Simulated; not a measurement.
Al$_{3}$Ga$_{2}$P$_{5}$: single-point calculation

- system: Al$_{3}$Ga$_{2}$P$_{5}$ (I-4m2, 10 atoms in the cell)
- method: DFT PBE, scalar-relativistic, plane waves, PAW, no spin polarisation

The structure was made by a generator, so it may or may not be a known phase.

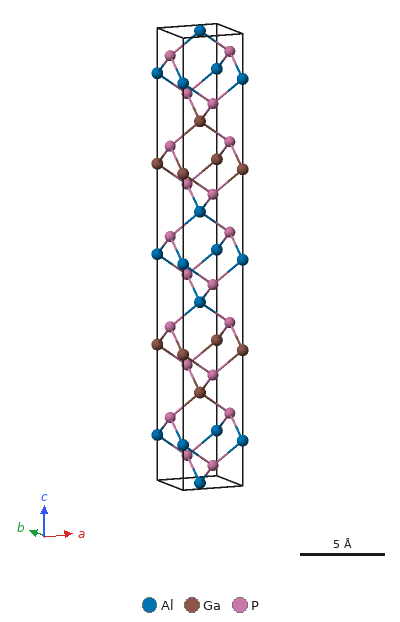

Fig. 1: The structure (ball-and-stick view of the cell 2 times as large as that of the calculation, set on its symmetry axes, seen slightly off an axis). An atom can appear more than once, as a periodic image. Near neighbours in the periodic cell (some may lie outside the picture): Al has 4 P at 2.38 Å; Ga has 4 P at 2.38 to 2.39 Å; P has 4 Al at 2.38 Å; P has 2 Al at 2.38 Å and 2 Ga at 2.39 Å; P has 4 Ga at 2.38 Å.

Input
```yaml
crystal:
  lattice:
    - [-1.9470742, 1.9470742, 13.7661315]
    - [1.9470742, -1.9470742, 13.7661315]
    - [1.9470742, 1.9470742, -13.7661315]
  atoms:
    - { symbol: Al, position: [0.899989, 0.899989, 0.0] }
    - { symbol: Al, position: [0.5, 0.5, 0.0] }
    - { symbol: Al, position: [0.100011, 0.100011, 0.0] }
    - { symbol: Ga, position: [0.700014, 0.700014, 0.0] }
    - { symbol: Ga, position: [0.299986, 0.299986, 0.0] }
    - { symbol: P, position: [0.449981, 0.949981, 0.5] }
    - { symbol: P, position: [0.050019, 0.550019, 0.5] }
    - { symbol: P, position: [0.649803, 0.149803, 0.5] }
    - { symbol: P, position: [0.25, 0.75, 0.5] }
    - { symbol: P, position: [0.850197, 0.350197, 0.5] }
basis:
  ecutwfc: 420
kpoints:
  mp_grid: { grid: [10, 10, 10] }
  band_path: { path: [VBM, CBM], npoints: 2 }
hamiltonian:
  xc: pbe
scf:
  occupations: { method: gaussian, width: 0.02 }
output:
  forces: false
  stress: false
  eigenvalues: true
checkpoint:
  read: start.run
  write: ck
  compress: false
  write_wavefunctions: false
  write_every: 100000
```

Run on 4 threads of Intel Xeon @ 2.90GHz (Ice Lake), 192 GiB of memory available, shared host.

Launch command:
```bash
dft run input.yaml --threads 4 --pin off --max-ram 8192MiB --backend cpu --events-out ev --progress --plain --runs-dir out
```

Log
```
Warning: checkpoint.read: basis.xc_grid differs: saved 2, current 1 (points along each axis for each point of the dense box; where the key is left out runs that use forces, runs that use the stress, dielectric runs by a finite field, finite-displacement phonons, runs of phonons.displacement_patterns under a GGA or a meta-GGA, phonons by method: dfpt, dielectric runs by the response, runs on support functions, runs on PAW files under a meta-GGA or a hybrid on one, runs at kind: all_electron or under a hybrid on a GGA, runs under a text's formulas of a gradient, and runs on PAW files that evaluate rPW86 or Becke's exchange or LYP's correlation can take a finer level, which can go by the root key accuracy; a number is taken as typed: the saved number, typed, holds this deck to the state's level, where the deck is accepted there); the SCF iterates at this deck's level from the saved density; a trajectory continued from that state goes on on another energy surface; basis.xc_grid: 2, typed and accepted, keeps it on the saved one
Warning: checkpoint.read: basis.fft_grid_basis: the saved state records [[1, -1, 0], [0, 1, 0], [1, 0, 1]]; without it this run's FFT boxes would lie on [[1, 0, 1], [0, 1, 1], [0, 0, 1]]; this run lays them on the saved basis, on which the saved density and orbitals are stored
Engine: dft, x86_64-unknown-linux-gnu
Pseudopotentials: kind: paw
Pseudopotential: Al, paw, valence charge 3, recommended cutoff 420 eV (normal), Al.paw
Pseudopotential: Ga, paw, valence charge 13, recommended cutoff 420 eV (normal), Ga.paw
Pseudopotential: P, paw, valence charge 5, recommended cutoff 420 eV (normal), P.paw
Functional definition: PBE
  parameter kappa = 0.804
  parameter beta = 0.06672455060314922
  exchange = pbe_x(kappa = kappa, mu = beta*pi^2/3)
  correlation = pbe_c(beta = beta)
Crystal: 10 atoms, lattice volume = 208.755 Å³
Basis set: ecut = 420 eV, 4139 PW (Γ), FFT grids on a1−a2, a2, a1+a3
Bands: 40, of which v1, the nominal top of the filled ones, is band 30 counted from 1 (29 counted from 0)
Symmetry: 8 space group operations
Space group: I-4m2 (ITA 119), of the structure as read, at distance tolerance 5.9e-5 Å
k-points: 102 of 1000 (time reversal used)
Non-local potential: Al, projectors of the file, l = 0: 2, l = 1: 2, l = 2: 1
Non-local potential: Ga, projectors of the file, l = 0: 2, l = 1: 2, l = 2: 3, l = 3: 1
Non-local potential: P, projectors of the file, l = 0: 2, l = 1: 2, l = 2: 2
PAW form: soft (Blöchl's): semilocal exchange-correlation on the pseudo side does not see the compensation charge
PAW one-centre angular grid: Al, 110 points (default); XC on 64 Gauss nodes
PAW one-centre angular grid: Ga, 590 points (default); XC on 64 Gauss nodes
PAW one-centre angular grid: P, 110 points (default); XC on 64 Gauss nodes
Initial density: read from a saved state, or passed on in memory by an earlier SCF of this step, an earlier step, the calling program or the single point that the run made first
Initial wavefunctions: pseudopotential atomic-orbital guess
Functional: x = pbe(κ = 0.804, μ = 0.2195149727645171), c = pbe(β = 0.06672455060314922)
iter 1 solved again at ethr=8.79e-7 eV; its pass at ethr=3.10e-3 eV (dr2=5.27e-4 eV) is discarded
SCF iter   1: F=—  HF=-12962.439074 eV  |F-HF|=—  |Δ(HF+E_count)|=         —  Δρ=4.98e-6  dr2=3.92e-8  ethr=8.79e-7  ⟨swp⟩=3.8  Hψ=32011  notcnv=0
eigensolver tolerance schedule: the retry pair's looser diagonalisation over-reported the residual by 13465.69 of it (diagonalisation noise at an unbounded share of the residual, at the tolerance the schedule requests for it); recorded, not acted on — ethr = c·dr2/N_el stays at c = 1.0e-1
preconditioner: auto → Resta (q_TF=auto, 2.216 Å⁻¹)  ε∞=3.9  [insulator: Δε(μ)=1.601 eV  Ē_g=11.649 eV  σ=0.020 eV  W_gap=1.00  n_scr=32 (ndim 8)  ℏωp=19.9 eV  f_vac=0.000  D(μ)=0.00/eV (n_scr^D=0)  ε∞_Penn≈3.9]
SCF iter   2: F=—  HF=-12962.439141 eV  |F-HF|=—  |Δ(HF+E_count)|=   6.74e-5  Δρ=1.06e-6  dr2=2.08e-9  ethr=6.53e-11  ⟨swp⟩=8.1  Hψ=16944  notcnv=0
SCF iter   3: F=-12962.439141 eV  HF=-12962.439141 eV  |F-HF|=2.36e-11  |Δ(HF+E_count)|=   2.84e-9  Δρ=7.45e-7  dr2=9.90e-10  ethr=3.46e-12  ⟨swp⟩=1.1  Hψ=11621  notcnv=0
SCF 1 converged in 3 iterations: F = -12962.439141 eV  dr2 = 9.90e-10
  greatest PAW one-centre occupation: 0.994 electrons in one spin orbital (limit 2), on the Ga atom at site 4 (counted from 0), in its partial waves of l = 2
NSCF: frozen V_eff on 30 k-points
NSCF: frozen V_eff on 30 k-points
NSCF: frozen V_eff on 30 k-points
NSCF: frozen V_eff on 30 k-points
NSCF: frozen V_eff on 30 k-points
NSCF: frozen V_eff on 5 k-points
NSCF: frozen V_eff on 10 k-points
NSCF: frozen V_eff on 19 k-points
NSCF: frozen V_eff on 15 k-points
NSCF: frozen V_eff on 12 k-points
NSCF: frozen V_eff on 13 k-points
NSCF: frozen V_eff on 3 k-points
NSCF: frozen V_eff on 4 k-points
NSCF: frozen V_eff on 5 k-points
NSCF: frozen V_eff on 9 k-points
NSCF: frozen V_eff on 9 k-points
NSCF: frozen V_eff on 6 k-points
NSCF: frozen V_eff on 3 k-points
NSCF: frozen V_eff on 5 k-points
NSCF: frozen V_eff on 6 k-points
NSCF: frozen V_eff on 5 k-points
NSCF: frozen V_eff on 6 k-points
NSCF: frozen V_eff on 7 k-points
NSCF: frozen V_eff on 3 k-points
NSCF: frozen V_eff on 6 k-points
NSCF: frozen V_eff on 6 k-points
NSCF: frozen V_eff on 6 k-points
NSCF: frozen V_eff on 6 k-points
NSCF: frozen V_eff on 7 k-points
NSCF: frozen V_eff on 3 k-points
NSCF: frozen V_eff on 5 k-points
NSCF: frozen V_eff on 6 k-points
NSCF: frozen V_eff on 3 k-points
NSCF: frozen V_eff on 5 k-points
NSCF: frozen V_eff on 4 k-points
NSCF: frozen V_eff on 5 k-points
NSCF: frozen V_eff on 4 k-points
NSCF: frozen V_eff on 2 k-points
NSCF: frozen V_eff on 3 k-points
SCF converged after 3 iterations
Free energy (F): -12962.439141 eV
Harris-Foulkes:  -12962.439141 eV  (|F-HF|=2.36e-11)
Internal energy: -12962.439141 eV  (E = F + TS)
E sigma→0 (E₀):  -12962.439141 eV
Fermi energy:    6.379133 eV
--- Per-component energies (eV) ---
  E_band       = -135.175371
  E_kinetic    = 650.058477
  E_local      = -7000.897872  (includes V_loc(G=0)·N_el)
  E_nonlocal   = 1051.139278
  E_hartree    = 3271.647944
  E_xc         = -564.316032
  E_vxc        = -505.803375  (∫ρ·V_xc dr)
  E_paw        = -8227.830452  (= ΣΔE_a)
  E_vpaw       = -872.969726  (= ΣTr[D̂ρ^β])
  E_aug_tail   = -0.000193  (compensation charges beyond the density's cutoff)
  E_ewald      = -2142.240291
  E_smearing   = -0.000000  (= −TS)
  E_closure    = -0.000000  (closes the sum)
  Σ components = -12962.439141   (vs F -12962.439141, Δ=0.00e0)
--- Band table (eV; the first three rows and the last of 102) ---
  k-point 0: bands = ["-8.7402", "-8.6868", "-8.6442", "-8.6442", "-8.6146", "-8.6146", "-8.5912", "-8.5755", "-8.5631", "-8.5533", "-6.2165", "-5.5571", "-5.5231", "-4.1677", "-4.0297", "0.0859", "0.6527", "3.0295", "3.2304", "3.4099", "3.4099", "3.4797", "3.4797", "4.4755", "4.4755", "4.5175", "4.5175", "5.5565", "5.5785", "5.5785", "7.2137", "7.5429", "7.7935", "8.0025", "8.2210", "8.6313", "8.6512", "9.7919", "9.8029", "9.8271"]
  k-point 1: bands = ["-8.7360", "-8.6829", "-8.6524", "-8.6425", "-8.6196", "-8.6167", "-8.5873", "-8.5738", "-8.5643", "-8.5557", "-6.0599", "-5.4234", "-5.3883", "-4.1079", "-3.9686", "0.0466", "0.6384", "2.4667", "2.6272", "3.0100", "3.0654", "3.2763", "3.3606", "4.0442", "4.0947", "4.5725", "4.8509", "4.9719", "5.2086", "5.2248", "7.9223", "8.2717", "8.5322", "8.6438", "8.9286", "9.3112", "9.3383", "9.4236", "9.8589", "9.8605"]
  k-point 2: bands = ["-8.7304", "-8.6756", "-8.6693", "-8.6356", "-8.6268", "-8.6191", "-8.5792", "-8.5728", "-8.5659", "-8.5620", "-5.6052", "-5.0422", "-5.0049", "-3.9615", "-3.8249", "-0.0877", "0.5571", "1.5641", "1.7408", "2.3563", "2.3654", "3.0860", "3.2313", "3.2944", "3.3301", "3.3390", "4.4972", "4.5075", "4.9767", "4.9919", "8.4749", "9.1800", "9.2845", "9.4284", "9.7874", "9.9338", "10.2955", "10.4608", "10.8166", "10.8302"]
  k-point 101: bands = ["-8.7402", "-8.6868", "-8.6442", "-8.6442", "-8.6146", "-8.6146", "-8.5912", "-8.5754", "-8.5631", "-8.5533", "-6.1612", "-5.8753", "-4.9178", "-4.8259", "-3.6779", "-0.2698", "1.6077", "1.7380", "3.2975", "3.2975", "3.8383", "3.8383", "3.8930", "3.8930", "4.4301", "4.8303", "5.0755", "5.0755", "5.3374", "5.3374", "7.1796", "7.6440", "7.8756", "7.9143", "8.5405", "8.9024", "9.0933", "9.2796", "9.4101", "9.4859"]
```

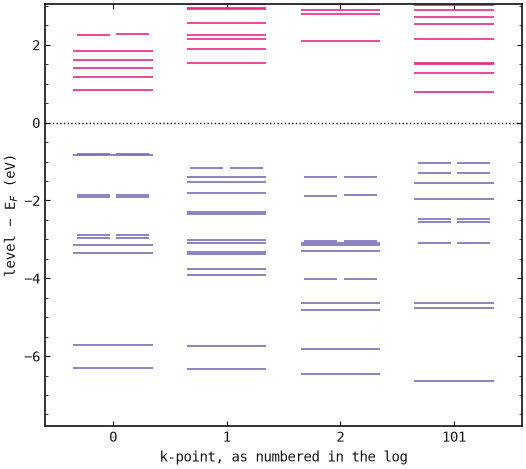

Fig. 2: Kohn–Sham levels near the Fermi level (dotted) at the few k-points that the log prints; levels within 0.02 eV of each other stand side by side. Among these points the highest filled and lowest empty levels are 1.60 eV apart, which is the gap on the mesh.

Key numbers

- outcome: converged
- space group (tolerance 0.01 Å): I-4m2 (119)
- electrons treated: 60
- free energy: −12962.4391 eV
- Fermi energy: 6.379 eV
- gap on the k-point mesh: 1.60 eV
- gap on the band path: 1.60 eV
- wall time: 47 s (CPU time 3 min)
- peak memory: 0.96 GiB
